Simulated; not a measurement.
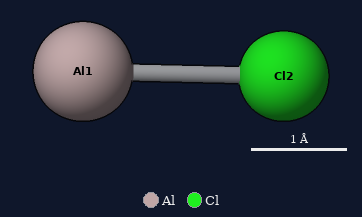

**Figure 1.** The input geometry (ball-and-stick view, seen at a tilt; atoms are numbered from 1 in the order of the input). Sticks mark near contacts.

Run report: AlCl, single-point calculation

System: AlCl.
Method: wB97M-V/def2-SVP, RKS.

### Input file
```yaml
crystal:
  periodic: [false, false, false]
  atoms:
    - {symbol: Al, position_ang: [0.263170, -1.871300, -4.366550]}
    - {symbol: Cl, position_ang: [-1.381210, -1.523410, -3.057970]}
basis:
  gaussian: {orbitals: def2-SVP}
hamiltonian: {xc: {name: wB97M-V}}
```

Run on 1 thread of Intel Xeon @ 2.70GHz, 189 GiB of memory available, shared host.

Launch command:
```bash
dft run molecule.yaml --threads 1 --pin off --max-ram 2610MiB --events-out events.jsonl --progress --plain --runs-dir runs
```

### What the program printed
```
Functional definition: wB97M-V
  name "wB97M-V"
  parameter omega = 0.3/bohr
  parameter cx = 0.15
  parameter cx01 = 1.007
  parameter cx10 = 0.259
  parameter css00 = 0.443
  parameter css04 = -1.437
  parameter css10 = -4.535
  parameter css20 = -3.390
  parameter css43 = 4.278
  parameter cos00 = 1.000
  parameter cos10 = 1.358
  parameter cos20 = 2.924
  parameter cos21 = -8.812
  parameter cos60 = -1.390
  parameter cos61 = 9.142
  parameter b = 6.0
  parameter c = 0.01
  gx(w, u) = 1 - cx + cx01*u + cx10*w
  gss(w, u) = css00 + css04*u^4 + css10*w + css20*w^2 + css43*w^4*u^3
  gos(w, u) = cos00 + cos10*w + (cos20 + cos21*u)*w^2 + (cos60 + cos61*u)*w^6
  exchange = spin_sum(e_x_unif_sr(omega)*gx(b97_w, b97_u_x)) + cx*exact_x_sr(omega) + exact_x_lr(omega)
  correlation = spin_sum(e_c_pw_mod_same_spin*gss(b97_w, b97_u_same))
      + integral(e_c_pw_mod_opposite_spin*gos(b97_w_opposite, b97_u_opposite)) + vv10(b, c)
318 factors; integrals over basis functions are off by at most 1.2e-3 eV
98 factors; integrals over basis functions are off by at most 2.3e-5 eV
mean field evaluation 1: about -19113.3243 eV, gradient 1.4e1 eV
mean field evaluation 2: about -19113.7821 eV, gradient 1.1e1 eV
mean field evaluation 4: about -19114.0573 eV, gradient 9.5e-2 eV
mean field evaluation 8: about -19114.0595 eV, gradient 1.0e-3 eV
mean field -19114.05946648 eV, -702.4287294182 hartree, gradient 2.6e-5 eV, S^2 0.000000; 0 other end points of the search recorded, 0 dependent functions left out
reference -19114.05949845 eV, -702.4287305933 hartree; 15, 15 occupied and 21, 21 virtual orbitals, 318 factors
Total energy: -19114.05949845 eV, -702.4287305933 hartree
```

### Results in brief

```csv
quantity,value
outcome,converged
total energy,−702.428731 hartree
basis functions,36
SCF solution under orbital rotations,stable
wall time,1.6 s
peak memory,0.12 GiB
```
